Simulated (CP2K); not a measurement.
# C4H7B (SMILES C#CBCC): PM3

Aim: the vertical ionisation energy of C4H7B at PM3, from 2 runs. The job is set up through an ASE script.

Program for the calculation: CP2K 2026.2.

3 further runs of the same task are left out: 3 set aside as unsound or not needed.

## 1. The molecule

C4H7B has 12 atoms, charge 0, and is taken as a singlet. As SMILES, `C#CBCC`. Geometry: relaxed at GFN2-xTB. This is one conformer, not always the lowest.

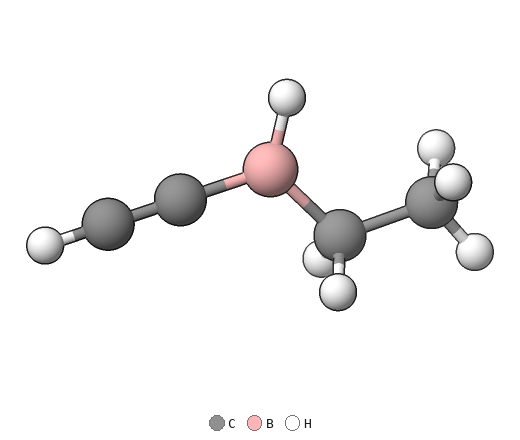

Viewed from a chosen angle; carbon grey, boron pink, hydrogen white.

## 2. Energy and forces at PM3

Input file molecule.xyz:

```xyz
12

C     -3.174310    -0.067240    -0.248870
C     -2.033790     0.053430     0.125600
B     -0.613390     0.190690     0.598180
C      0.555030    -0.070610    -0.430110
C      1.974350    -0.024430     0.136580
H     -4.168980    -0.170480    -0.575990
H     -0.406020     0.494000     1.711480
H      0.472260     0.668790    -1.234950
H      0.400260    -1.034860    -0.925260
H      2.176200     0.944900     0.587150
H      2.713220    -0.197070    -0.644950
H      2.105180    -0.787130     0.901150
```

Input file cp2k_ase.py:

```python
import numpy as np
from ase.io import read
from ase.calculators.cp2k import CP2K

atoms = read("molecule.xyz")
atoms.set_cell([22.9, 18.0, 18.9])
atoms.center()
inp = """
&FORCE_EVAL
  METHOD Quickstep
  &DFT
    &QS
      METHOD PM3
      EPS_DEFAULT 1.0E-10
      &SE
        &COULOMB
          CUTOFF [angstrom] 50
          RC_RANGE [angstrom] 0
        &END COULOMB
        &EXCHANGE
          CUTOFF [angstrom] 50
          RC_RANGE [angstrom] 0
        &END EXCHANGE
      &END SE
    &END QS
    &POISSON
      PERIODIC NONE
      POISSON_SOLVER ANALYTIC
    &END POISSON
    &SCF
      SCF_GUESS ATOMIC
      EPS_SCF 1.0E-06
      MAX_SCF 30
      &OT
        MINIMIZER DIIS
        PRECONDITIONER FULL_ALL
      &END OT
      &OUTER_SCF
        EPS_SCF 1.0E-06
        MAX_SCF 5
      &END OUTER_SCF
    &END SCF
    &PRINT
      &MOMENTS
        PERIODIC F
        REFERENCE COM
        MAX_MOMENT 1
      &END MOMENTS
      &MO_CUBES
        NLUMO 5
        NHOMO -1
        WRITE_CUBE F
      &END MO_CUBES
      &HIRSHFELD OFF
      &END HIRSHFELD
    &END PRINT
  &END DFT
  &SUBSYS
  &END SUBSYS
&END FORCE_EVAL
"""
calc = CP2K(command="cp2k.psmp -s", label="molecule", inp=inp, basis_set=None, basis_set_file=None, potential_file=None, pseudo_potential=None, xc=None, cutoff=None, max_scf=None, charge=None, uks=False,
            force_eval_method=None, print_level="LOW", poisson_solver=None, stress_tensor=False)
atoms.calc = calc
e = atoms.get_potential_energy()
f = atoms.get_forces()
print(f"energy = {e:.6f} eV")
print("forces (eV/angstrom):")
for s, v in zip(atoms.get_chemical_symbols(), f):
    print(f"{s:2s} {v[0]:10.5f} {v[1]:10.5f} {v[2]:10.5f}")
```

Command:

```console
$ OMP_NUM_THREADS=1 python cp2k_ase.py
```

Log:

```text
energy = -638.399583 eV
forces (eV/angstrom):
C     1.68285    0.19580    0.54886
C    -1.41225   -0.18809   -0.49803
B     0.41428   -0.20512   -0.75787
C     0.77438    0.10555    0.36955
C    -1.24720   -0.00222   -0.20143
H    -0.43091   -0.04623   -0.13817
H     0.21766    0.13625    0.51808
H    -0.18842    0.29418   -0.08392
H    -0.21678   -0.31285    0.03867
H     0.10841    0.26675    0.14748
H     0.20546   -0.04001   -0.17795
H     0.09253   -0.20402    0.23473
```

molecule.out, cut to the lines that bear on the results:

```text
CP2K| version string:                                       CP2K version 2026.2
[...]
 GLOBAL| Method name                                                        CP2K
[...]
 GLOBAL| Run type                                                   ENERGY_FORCE
[...]
 *** WARNING in qs_kind_types.F:2264 :: Information provided in the input ***
 *** file regarding BASIS for KIND <C> will be ignored!                   ***
 *** WARNING in qs_kind_types.F:2264 :: Information provided in the input ***
 *** file regarding BASIS for KIND <B> will be ignored!                   ***
 *** WARNING in qs_kind_types.F:2264 :: Information provided in the input ***
 *** file regarding BASIS for KIND <H> will be ignored!                   ***
[...]
  *** SCF run converged in    10 steps ***
[...]
 SE_DIPOLE| Moment [Debye]         -0.07239774       0.06391218       0.30208947
 SE_DIPOLE| Derivative [a.u.]       0.00000000       0.00000000       0.00000000
 *** WARNING in qs_scf_post_se.F:140 :: Printing of MO cube files not ***
 *** implemented for Semi-Empirical method.                           ***
 ENERGY| Total FORCE_EVAL ( QS ) energy [hartree]            -23.460753995837884
[...]
```

Wall time 1.9 s (1 thread of Arm Neoverse N1, shared host); peak memory 0.14 GiB.

## 3. The doublet cation

molecule.xyz is that of step 2.

Input file calc.py:

```python
import numpy as np
from ase.io import read
from ase.calculators.cp2k import CP2K

atoms = read("molecule.xyz")
atoms.set_cell([22.9, 18.0, 18.9])
atoms.center()
cp2k_input = """
&FORCE_EVAL
  METHOD QUICKSTEP
  &DFT
    CHARGE 1
    MULTIPLICITY 2
    LSD T
    &QS
      METHOD PM3
      EPS_DEFAULT 1.0E-10
      &SE
        &COULOMB
          CUTOFF [angstrom] 50
          RC_RANGE [angstrom] 0
        &END COULOMB
        &EXCHANGE
          CUTOFF [angstrom] 50
          RC_RANGE [angstrom] 0
        &END EXCHANGE
      &END SE
    &END QS
    ! no periodic images
    &POISSON
      PERIODIC NONE
      POISSON_SOLVER ANALYTIC
    &END POISSON
    ! self-consistent field
    &SCF
      SCF_GUESS ATOMIC
      EPS_SCF 1.0E-06
      MAX_SCF 100
      &DIAGONALIZATION
        ALGORITHM STANDARD
      &END DIAGONALIZATION
      &MIXING
        METHOD DIRECT_P_MIXING
        ALPHA 0.4
      &END MIXING
    &END SCF
    ! extra output
    &PRINT
      &MOMENTS
        PERIODIC F
        REFERENCE COM
        MAX_MOMENT 1
      &END MOMENTS
      &MO ON
        ENERGIES T
        OCCUPATION_NUMBERS T
        NDIGITS 6
        &EACH
          QS_SCF 0
        &END EACH
        ADD_LAST NUMERIC
      &END MO
      &HIRSHFELD OFF
      &END HIRSHFELD
    &END PRINT
  &END DFT
  ! structure
  &SUBSYS
  &END SUBSYS
&END FORCE_EVAL
"""
calculator = CP2K(command="cp2k.psmp -s", label="job", inp=cp2k_input, basis_set=None, basis_set_file=None, potential_file=None, pseudo_potential=None, xc=None, cutoff=None, max_scf=None, charge=None, uks=False,
            force_eval_method=None, print_level="LOW", poisson_solver=None, stress_tensor=False)
atoms.calc = calculator
e = atoms.get_potential_energy()
f = atoms.get_forces()
print(f"energy = {e:.6f} eV")
print("forces (eV/angstrom):")
for s, v in zip(atoms.get_chemical_symbols(), f):
    print(f"{s:2s} {v[0]:10.5f} {v[1]:10.5f} {v[2]:10.5f}")
```

Command:

```console
$ OMP_NUM_THREADS=1 python calc.py
```

Log:

```text
energy = -627.925349 eV
forces (eV/angstrom):
C    -2.09109   -0.18684   -0.63285
C     4.01522    0.42555    1.49578
B    -2.22514   -0.34297   -1.28953
C     2.60841   -0.05528   -0.15161
C    -1.67490    0.04623   -0.05157
H    -0.84623   -0.09611   -0.29900
H     0.42789    0.18613    0.71136
H    -0.36159    0.54424    0.00081
H    -0.40015   -0.49698    0.20373
H     0.16712    0.32086    0.10535
H     0.23454   -0.06874   -0.30930
H     0.14591   -0.27608    0.21682
```

job.out, cut to the lines that bear on the results:

```text
CP2K| version string:                                       CP2K version 2026.2
[...]
 GLOBAL| Method name                                                        CP2K
[...]
 GLOBAL| Run type                                                   ENERGY_FORCE
[...]
 *** WARNING in qs_kind_types.F:2264 :: Information provided in the input ***
 *** file regarding BASIS for KIND <C> will be ignored!                   ***
 *** WARNING in qs_kind_types.F:2264 :: Information provided in the input ***
 *** file regarding BASIS for KIND <B> will be ignored!                   ***
 *** WARNING in qs_kind_types.F:2264 :: Information provided in the input ***
 *** file regarding BASIS for KIND <H> will be ignored!                   ***
[...]
  *** SCF run converged in    40 steps ***
[...]
 SE_DIPOLE| Moment [Debye]          3.87777015      -0.04408886       0.08328204
 SE_DIPOLE| Derivative [a.u.]       0.00000000       0.00000000       0.00000000
 ENERGY| Total FORCE_EVAL ( QS ) energy [hartree]            -23.075832971724196
[...]
```

Wall time 1.6 s (1 thread of Arm Neoverse N1, shared host); peak memory 0.14 GiB.

## 4. Outcome

At PM3:

| quantity | value |
| --- | --- |
| singlet C4H7B: total energy | -23.46075 Eh |
| singlet C4H7B: dipole moment | 0.32 D |
| singlet C4H7B: heat of formation | 34.2 kcal/mol |
| doublet cation: total energy | -23.07583 Eh |
| doublet cation: HOMO energy (highest over α and β) | -15.97 eV |
| doublet cation: heat of formation | 275.8 kcal/mol |
| vertical ionisation energy (to the doublet cation) | 10.474 eV |

In words: Removing an electron at fixed nuclei costs 10.47 eV (242 kcal/mol).
